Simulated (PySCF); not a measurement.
C6H12FNSi2

```xyz
22

C     4.9407   -0.1370   -0.3360
C     3.5498   -0.3449   -0.0020
C     2.3901   -0.5174    0.2774
Si    0.6136   -0.7615    0.6982
C    -0.2798    0.8624    1.2175
Si   -1.3993    0.7843   -0.3297
F    -1.1107    2.0245   -1.3383
N    -3.1096    0.7677   -0.2778
C    -3.8939   -0.1508    0.5079
C    -0.5410   -0.8397   -0.8369
H     5.5580   -0.2499    0.5551
H     5.2589   -0.8660   -1.0810
H     5.0803    0.8658   -0.7393
H     0.4614   -1.8755    1.6446
H    -0.7970    0.8035    2.1718
H     0.3677    1.7335    1.2668
H    -3.5927    1.6321   -0.4656
H    -3.3335   -1.0741    0.6324
H    -4.8316   -0.3788   -0.0038
H    -4.1307    0.2446    1.5021
H    -1.1876   -1.7119   -0.8765
H    -0.0236   -0.7916   -1.7908
```

Geometry: GFN2-xTB.

The calculation used PBE0/pcSseg-1, SCF density, gas phase, non-relativistic in PySCF.

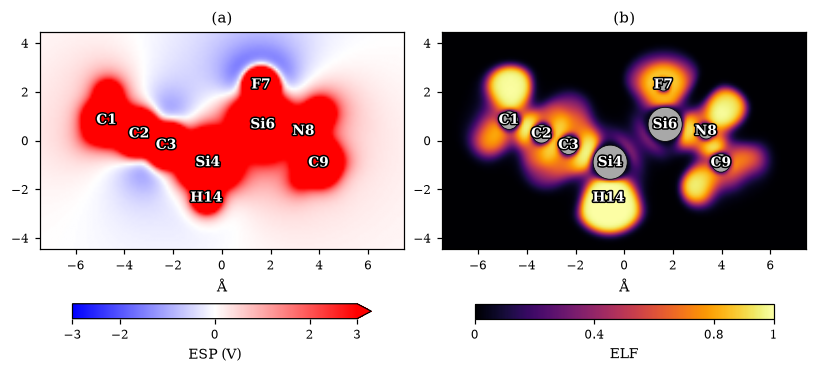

Figure 1. (a) molecular electrostatic potential; (b) electron localisation function on the plane of atoms C3, Si4 and H14. Grey discs cover the atomic cores in the ELF map.

Question: Read the bonding off the picture.

Answer:
- Atoms in the plane: C, Si, F, N and H.
- C–C (1.21 Å): the ELF peaks at about 0.85 between the atoms (a multiple bond).
- C–N (1.44 Å): the ELF peaks at about 0.90 between the atoms: localised, covalent bonding.
- Si–F (1.62 Å): the ELF peaks at about 0.85 in the valence shell of F, 0.5 Å from its nucleus, and is about 0.50 at the midpoint.
- Si–N (1.71 Å): the ELF peaks at about 0.90 between the atoms: a polar covalent bond.
- C–Si (1.84 Å): the ELF peaks at about 0.95 between the atoms; localised, covalent bonding.
- The ELF also peaks beside F7, away from the bonds: lone-pair regions.
- In this plane, outside the dense part of the molecule, the potential is most negative (−1.5 V) near F7.

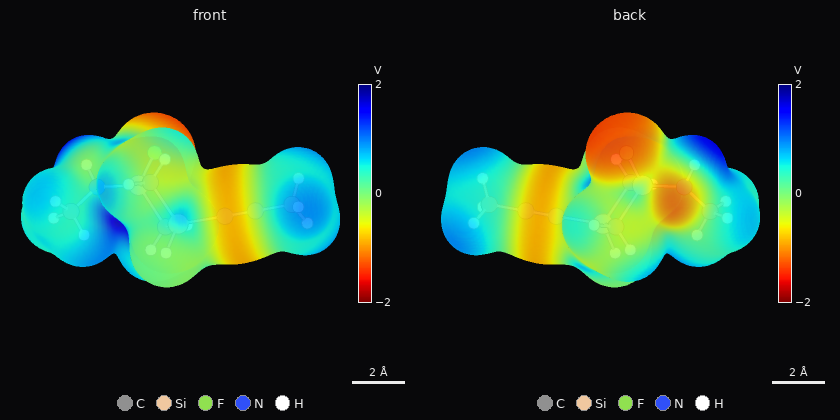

Figure 2. The electrostatic potential painted on the density surface at 0.002 e/bohr³, seen from the front and from behind; red is negative and blue positive.

Question: Where is the surface potential most negative and most positive?

Answer: The most negative region (about −1.3 V) lies over F7, the most positive (about +1.5 V) over Si4, Si6 and H17.

Question: What dipole moment does the calculation give?

Answer: Its dipole moment is 1.29 D.

Cost: the PBE0/pcSseg-1 NMR shielding run behind this (22 atoms in its input) took 82 s of wall time on one thread of Arm Neoverse V1, with a peak memory of 1.1 GiB. The host was shared with other jobs, which can slow a run.
